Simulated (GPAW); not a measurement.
# Eigenchannels: Ga chain with a P atom on top of one atom

The transmission of a Ga chain with a P atom on top of one atom is taken apart here into eigenchannels, independent ways through the junction (PBE in GPAW, DZP basis). They are numbered by size at each energy, so that one number can stand for different waves at different energies. The atoms stand where they were built, without relaxation. Both spins are treated alike.

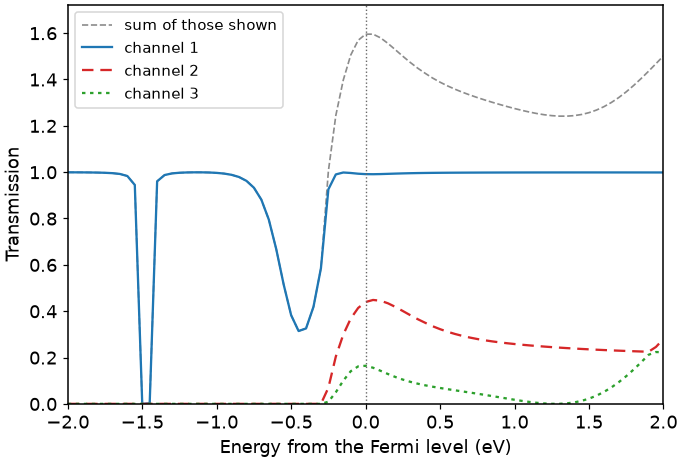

At the Fermi level channel 1, channel 2 and channel 3 pass 0.99, 0.44 and 0.16 of an electron wave for each spin; at low temperature one of them carries about 60 % of the current. In this window channel 2 passes more than a tenth only from −0.20 eV on. The leads are straight, evenly spaced chains, which a free chain of such atoms needn't be.

Unless a measurement is named, the values are calculated.

Run time: 50 s on 1 thread of Arm Neoverse V1, shared host (GPAW, transmission, PBE, LCAO, Ga11P, 12 atoms, k-mesh 1×1×3, basis dzp, transverse mesh 1×1).
